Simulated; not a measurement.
**InB5As6: random occupations of a lattice**

This session takes InB5As6 and sets out to see how the arrangement of the elements on one lattice changes energy, volume and gap.

Program: an electronic-structure code. Level of theory: DFT PBEsol, scalar-relativistic, plane waves, PAW. These are calculated values, not measurements.

## Step 1: The system as given

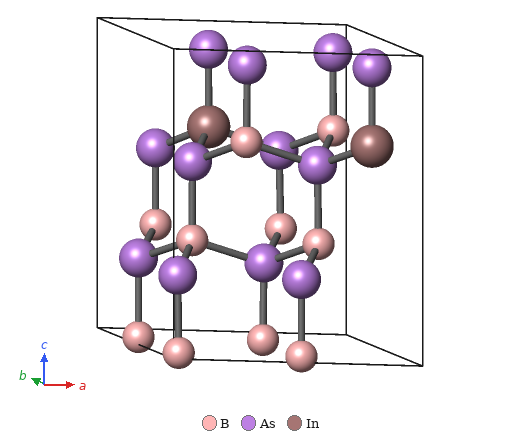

The starting structure, seen slightly off an axis (boron pink, arsenic purple, indium brown). Each atom of the cell is drawn once.

The sites of an ideal zinc blende lattice, at a guessed lattice constant, take 10 B, 2 In; 12 As (sublattices apart by semicolons), with a shake of 0.02 Å. Warren-Cowley parameters of the first shell (negative: unlike neighbours preferred): B-In +0.00. In a cell this small the draw can fall short of the order aimed at.

Its coordinates follow in the input file.

## Step 2: Relaxing on a coarse mesh

Cell and atoms move without symmetry, on a coarse mesh with loose thresholds.

Contents of input.yaml:

```yaml
crystal:
  lattice:
    - [-4.91132628, -4.91132628, 0.0]
    - [0.0, 4.91132628, 4.91132628]
    - [-4.91132628, 4.91132628, -4.91132628]
  atoms:
    - { symbol: B, position: [0.4988396591, 0.997452932, 0.99863671] }
    - { symbol: B, position: [0.0062426348, 0.9978362588, 0.9984422503] }
    - { symbol: B, position: [0.3301104324, 0.1680175485, 0.6685582711] }
    - { symbol: B, position: [0.6705482928, 0.3342035876, 0.3312452206] }
    - { symbol: B, position: [0.1618061826, 0.3300200071, 0.3318675996] }
    - { symbol: B, position: [0.4944753839, 0.4885769166, 0.001936326] }
    - { symbol: B, position: [0.997350844, 0.4975893556, 0.998884454] }
    - { symbol: B, position: [0.8300232023, 0.6626882165, 0.6674785323] }
    - { symbol: B, position: [0.6722904569, 0.8353691006, 0.330087125] }
    - { symbol: B, position: [0.1682902216, 0.8315228491, 0.3321841681] }
    - { symbol: As, position: [0.3337810915, 0.1684728004, 0.9170070439] }
    - { symbol: As, position: [0.8331594181, 0.1643934462, 0.9199171398] }
    - { symbol: As, position: [0.6666240985, 0.3353502949, 0.5846900907] }
    - { symbol: As, position: [0.1642723009, 0.3336565886, 0.5849469755] }
    - { symbol: As, position: [0.5014490595, 0.4990986221, 0.2490600382] }
    - { symbol: As, position: [0.9989020458, 0.5019686359, 0.2532101257] }
    - { symbol: As, position: [0.331074651, 0.6690556018, 0.9172823415] }
    - { symbol: As, position: [0.8304409541, 0.6690697336, 0.9182631593] }
    - { symbol: As, position: [0.6658477097, 0.8377660687, 0.5819787171] }
    - { symbol: As, position: [0.1666427457, 0.8278446361, 0.5795442574] }
    - { symbol: As, position: [0.5005825978, 0.0014124901, 0.2458663736] }
    - { symbol: As, position: [0.0044790104, 0.0053081311, 0.2480160631] }
    - { symbol: In, position: [0.8331727264, 0.1632022932, 0.667461226] }
    - { symbol: In, position: [0.3310184895, 0.6671072061, 0.6678761426] }
  symmetry: { detect: false }
basis:
  ecutwfc: 420
kpoints:
  mp_grid: { grid: [2, 2, 2], shift: [0.5, 0.5, 0.5] }
hamiltonian:
  xc: pbesol
scf:
  occupations: { method: gaussian, width: 0.1 }
  lower_state_search: "off"
output:
  forces: true
  stress: true
  eigenvalues: true
relax:
  adjacent_minimum: "off"
  f_tol: 0.04
  max_steps: 50
  cell: { stress_tol: 0.3 }
```

Run with:

```
$ dft run input.yaml --threads 4 --pin off --max-ram 9216MiB --backend cpu --events-out ev --progress --plain --runs-dir out
```

Log, cut to the lines that bear on the results:

```text
Warning: RAYON_NUM_THREADS=4 ignored (pool sized by the plan → 4); use --threads N
[...]
Pseudopotentials: kind: paw
Pseudopotential: B, paw, valence charge 3, recommended cutoff 420 eV (normal), B.paw
Pseudopotential: As, paw, valence charge 15, recommended cutoff 420 eV (normal), As.paw
Pseudopotential: In, paw, valence charge 13, recommended cutoff 420 eV (normal), In.paw
Functional definition: PBEsol
[...]
Crystal: 24 atoms, lattice volume = 355.400 Å³
Basis set: ecut = 420 eV, 6983 PW (Γ), exchange–correlation on 96×96×120 points (8 copies of the dense FFT grid, shifted against one another)
Bands: 142, of which v1, the nominal top of the filled ones, is band 118 counted from 1 (117 counted from 0)
[...]
relax step   1: F+E_penalty+E_count = -70319.91729233 eV  Δ(F+E_penalty+E_count) = +0.000e0 eV  max|allowed force component| = 1.172e1 eV/Å  Δτ_max = 0.0000 Å  P = +17.208 GPa  Ω = 355.400 Å³  (7 SCF iters, dr2 threshold 1.00e-7 eV, accepted)
[...]
relax step   5: F+E_penalty+E_count = -70330.20245449 eV  Δ(F+E_penalty+E_count) = -2.111e-2 eV  max|allowed force component| = 5.873e-2 eV/Å  Δτ_max = 0.0292 Å  P = +0.034 GPa  Ω = 373.579 Å³  energy of the carried Pulay correction = -1.003e-2 eV  (7 SCF iters, dr2 threshold 2.40e-6 eV, accepted)
[...]
relax step   6: F+E_penalty+E_count = -70330.20512627 eV  Δ(F+E_penalty+E_count) = -2.672e-3 eV  max|allowed force component| = 3.358e-2 eV/Å  Δτ_max = 0.0152 Å  P = -0.045 GPa  Ω = 373.564 Å³  energy of the carried Pulay correction = -1.002e-2 eV  (8 SCF iters, dr2 threshold 2.33e-7 eV, accepted)
[...]
```

(Continued in part 2 of 4.)

Wall-clock times with 24 atoms in the input: PBEsol cell relaxation (2 runs), 80 s to 4.1 min each; PBEsol single point, 3.8 min. They ran on 4 threads of Arm Neoverse V1. The times give a sense of scale, and aren't a controlled comparison. The hosts were shared, and the program was a development build.
